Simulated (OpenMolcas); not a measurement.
Multiconfigurational calculation for Pd²⁺ complex

System: Pd²⁺ with 6 ligands (F and H2O; tetragonal octahedron, 2.17 Å), neutralised by 6 outer point charges of +0.33 e, whose field is part of the energies.
Method: state-averaged SS-CASPT2, IPEA shift 0.25, imaginary shift 0.1 hartree, closed shells 4s 4p of the metal and the valence shells of the ligands correlated, active space 8 electrons in the shell 4d, basis ANO-RCC-VDZP on the metal and ANO-RCC-VDZP on the ligands, DKH2 scalar Hamiltonian, spin-orbit coupling by RASSI with atomic mean-field integrals (OpenMolcas).

**Key numbers**

| quantity | value |
| --- | --- |
| outcome | converged |
| energy of the lowest spin-free term | −5594.55254 hartree |
| energy of the lowest spin-orbit level | −5594.55475 hartree |
| CASPT2 correlation energy | −1.7210 hartree |
| largest spread among components of a term | 0.0 cm⁻¹ |
| lowest reference weight | 0.687 |
| hardware | 1 thread of Arm Neoverse V1, 24 GiB of memory available, shared host |
| wall time | 73 s |
| peak memory | 0.38 GiB |

**Remarks**

Caveats: distances are set from ionic radii, not optimised.

**Input file**
```
&GATEWAY
Coord
11

Pd 0.0 0.0 0.0
F 2.170000 0.000000 0.000000
F 0.000000 2.170000 0.000000
F -2.170000 0.000000 0.000000
F 0.000000 -2.170000 0.000000
O 0.000000 0.000000 2.219910
H 0.779741 0.000000 2.796888
H -0.779741 0.000000 2.796888
O 0.000000 0.000000 -2.219910
H 0.779741 0.000000 -2.796888
H -0.779741 0.000000 -2.796888
Basis=Pd.ANO-RCC-VDZP,F.ANO-RCC-VDZP,H.ANO-RCC-VDZP,O.ANO-RCC-VDZP
Group=XYZ
NoMove
AngMom=0.0 0.0 0.0
AMFI
RICD
XField
3 Angstrom 0
4.570000 0.000000 0.000000 0.333333
0.000000 4.570000 0.000000 0.333333
0.000000 0.000000 5.619910 0.333333
&SEWARD
&RASSCF
FileOrb=start.orb
Symmetry=1
Spin=3
nActEl=8 0 0
Inactive=24 24
Ras2=5 0
CIRoot=10 10 1
SDav=10
CIMx=300
Iter=150 100
PrWF=0.3
OrbListing=Nothing
MaxOrb=0
LevShft=1.0
>>> COPY $Project.JobIph JOB001
&RASSCF
FileOrb=start.orb
Symmetry=1
Spin=1
nActEl=8 0 0
Inactive=24 24
Ras2=5 0
CIRoot=15 15 1
SDav=15
CIMx=300
Iter=150 100
PrWF=0.3
OrbListing=Nothing
MaxOrb=0
LevShft=1.0
>>> COPY $Project.JobIph JOB002
&RASSI
NrOfJobIphs=2 10 15
1 2 3 4 5 6 7 8 9 10
1 2 3 4 5 6 7 8 9 10 11 12 13 14 15
IphNames
JOB001
JOB002
EJob
SpinOrbit
DIPRint=1.0
SOCoupling=1000.0
Subsets=2
Property=9
'ANGMOM' 1 'ANGMOM' 2 'ANGMOM' 3 'MLTPL  1' 1 'MLTPL  1' 2 'MLTPL  1' 3
'AMFI' 1 'AMFI' 2 'AMFI' 3
SOProperty=3
'ANGMOM' 1 'ANGMOM' 2 'ANGMOM' 3
>>> COPY JOB001 $Project.JobIph
&CASPT2
Multistate=10 1 2 3 4 5 6 7 8 9 10
NoMult
Frozen=11 9
IPEA=0.25
Imaginary=0.1
MaxIter=60
WThr=0.0 0.3 0.05
PrWF=0.5
NoMix
>>> COPY JOB002 $Project.JobIph
&CASPT2
Multistate=15 1 2 3 4 5 6 7 8 9 10 11 12 13 14 15
NoMult
Frozen=11 9
IPEA=0.25
Imaginary=0.1
MaxIter=60
WThr=0.0 0.3 0.05
PrWF=0.5
NoMix
```

The file start.orb holds starting orbitals from an earlier step. A driver script formed the levels outside the program, from RASSI's spin-orbit matrix and the CASPT2 energies (for multi-state variants, the effective Hamiltonian), averaged over the components of each term or state. The log and the time are those of the CASPT2 step.

Launched with:
```bash
OMP_NUM_THREADS=1 MOLCAS_MEM=2457 MOLCAS_PROJECT=a pymolcas a.inp > a.log  # once for each step of the input, in one work folder
```

**The program's output (extracts)**
```
--- CASPT2 ---
Orbital specifications:
      -----------------------

      Symmetry species                           1   2
                                                ag  au
      Frozen orbitals                           11   9
      Inactive orbitals                         13  15
      Active orbitals                            5   0
      Secondary orbitals                        44  50
      Deleted orbitals                           0   0
      Number of basis functions                 73  74
Type of calculation                        SS-CASPT2
      Fock operator                              state-specific
      IPEA shift                                 0.25
      Real shift                                 0.00
      Imaginary shift                            0.10
      The input orbitals will be transformed to quasi-canonical
Reference energy:       -5592.8315310106
      E2 (Non-variational):      -1.7196654684
      Shift correction:          -0.0013452713
      E2 (Variational):          -1.7210107397
      Total energy:           -5594.5525417503
      Residual norm:              0.0000002002
      Reference weight:           0.69496
      Contributions to the CASPT2 correlation energy
      Active & Virtual Only:         -0.1745007717
      One Inactive Excited:          -0.2100177455
      Two Inactive Excited:          -1.3351469513
Reference energy:       -5592.7922927747
      E2 (Non-variational):      -1.7152779319
      Shift correction:          -0.0013419806
      E2 (Variational):          -1.7166199125
      Total energy:           -5594.5089126872
      Residual norm:              0.0000003742
      Reference weight:           0.69563
      Contributions to the CASPT2 correlation energy
      Active & Virtual Only:         -0.1727349895
      One Inactive Excited:          -0.2123564946
      Two Inactive Excited:          -1.3301864478
::    CASPT2 Root  1     Total energy:  -5594.55254175
::    CASPT2 Root  2     Total energy:  -5594.50891269
::    CASPT2 Root  3     Total energy:  -5594.50300382
::    CASPT2 Root  4     Total energy:  -5594.49225319
::    CASPT2 Root  5     Total energy:  -5594.49531527
::    CASPT2 Root  6     Total energy:  -5594.46198110
::    CASPT2 Root  7     Total energy:  -5594.46236994
::    CASPT2 Root  8     Total energy:  -5594.41885443
::    CASPT2 Root  9     Total energy:  -5594.42385189
::    CASPT2 Root 10     Total energy:  -5594.42275420
--- CASPT2 ---
Orbital specifications:
      -----------------------

      Symmetry species                           1   2
                                                ag  au
      Frozen orbitals                           11   9
      Inactive orbitals                         13  15
      Active orbitals                            5   0
      Secondary orbitals                        44  50
      Deleted orbitals                           0   0
      Number of basis functions                 73  74
Type of calculation                        SS-CASPT2
      Fock operator                              state-specific
      IPEA shift                                 0.25
      Real shift                                 0.00
      Imaginary shift                            0.10
      The input orbitals will be transformed to quasi-canonical
Reference energy:       -5592.7825321100
      E2 (Non-variational):      -1.7389892634
      Shift correction:          -0.0014052991
      E2 (Variational):          -1.7403945624
      Total energy:           -5594.5229266724
      Residual norm:              0.0000001921
      Reference weight:           0.69067
      Contributions to the CASPT2 correlation energy
      Active & Virtual Only:         -0.1767416275
      One Inactive Excited:          -0.2184921756
      Two Inactive Excited:          -1.3437554603
Reference energy:       -5592.7708188575
      E2 (Non-variational):      -1.7365738356
      Shift correction:          -0.0014329992
      E2 (Variational):          -1.7380068348
      Total energy:           -5594.5088256923
      Residual norm:              0.0000003590
      Reference weight:           0.69037
      Contributions to the CASPT2 correlation energy
      Active & Virtual Only:         -0.1761290217
      One Inactive Excited:          -0.2214575700
      Two Inactive Excited:          -1.3389872439
::    CASPT2 Root  1     Total energy:  -5594.52292667
::    CASPT2 Root  2     Total energy:  -5594.50882569
::    CASPT2 Root  3     Total energy:  -5594.46498878
::    CASPT2 Root  4     Total energy:  -5594.46495782
::    CASPT2 Root  5     Total energy:  -5594.45939700
::    CASPT2 Root  6     Total energy:  -5594.44604638
::    CASPT2 Root  7     Total energy:  -5594.44595434
::    CASPT2 Root  8     Total energy:  -5594.41503389
::    CASPT2 Root  9     Total energy:  -5594.40943453
::    CASPT2 Root 10     Total energy:  -5594.39907959
::    CASPT2 Root 11     Total energy:  -5594.39344564
::    CASPT2 Root 12     Total energy:  -5594.38674844
::    CASPT2 Root 13     Total energy:  -5594.37311608
::    CASPT2 Root 14     Total energy:  -5594.37178067
::    CASPT2 Root 15     Total energy:  -5594.30480706
```

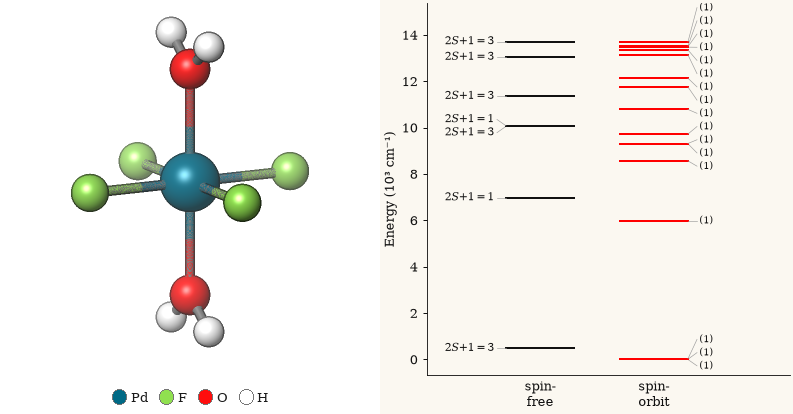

*Pd²⁺ (4d⁸) with 6 ligands, F⁻ with axial H₂O, at 2.17 Å (arrangement: tetragonal octahedron, Ci), axial distortion 1.023, neutralised by outer point charges of +0.33 e, and its levels. Labels give the representation in O, Td, D4 or D3 as the site allows (double group for half-integer spin) where it could be assigned and, in brackets, the degeneracy; spin-free states, where drawn, share the zero of the spin-orbit levels.*

The ground level is non-degenerate, 100 % from states of spin multiplicity 3. The next level lies at 8.4 cm⁻¹.
